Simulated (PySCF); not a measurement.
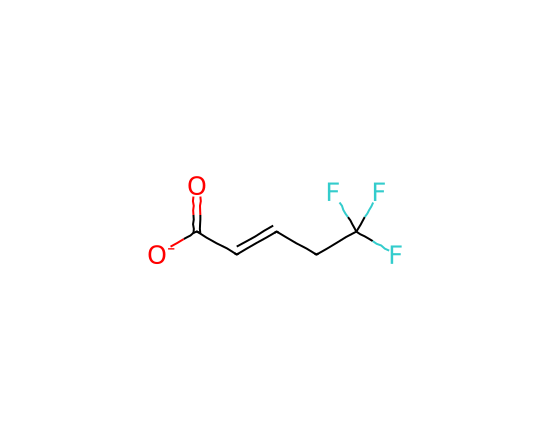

The species has charge −1 and is a spin singlet. The computed structure is the end point of a PBE0-D3(BJ)/def2-SVP optimisation. No frequency run is at hand to confirm it as a minimum. Program: PySCF 2.14.0.

Compare HOMO energy (eV) at these levels: B3LYP/def2-SVPD; B3LYP/def2-SVPD in cyclohexane (IEF-PCM); B3LYP/def2-SVPD in dimethylsulfoxide (IEF-PCM); PBE0/pcSseg-1 in cyclohexane (IEF-PCM); PBE0/pcSseg-1 in dimethylsulfoxide (IEF-PCM).

| level | HOMO energy (eV) |
| --- | --- |
| B3LYP/def2-SVPD | −1.69 |
| B3LYP/def2-SVPD in cyclohexane (IEF-PCM) | −4.10 |
| B3LYP/def2-SVPD in dimethylsulfoxide (IEF-PCM) | −6.58 |
| PBE0/pcSseg-1 in cyclohexane (IEF-PCM) | −3.94 |
| PBE0/pcSseg-1 in dimethylsulfoxide (IEF-PCM) | −6.44 |

Wall times with 14 atoms in the input: PBE0/pcSseg-1 NMR shielding (2 runs), 35 to 38 s each; TDDFT B3LYP/def2-SVPD (3 runs), 52 to 76 s each. They ran on one thread of Intel Xeon at 2.8 GHz. This isn't a like-for-like benchmark. The hosts were shared with other jobs.
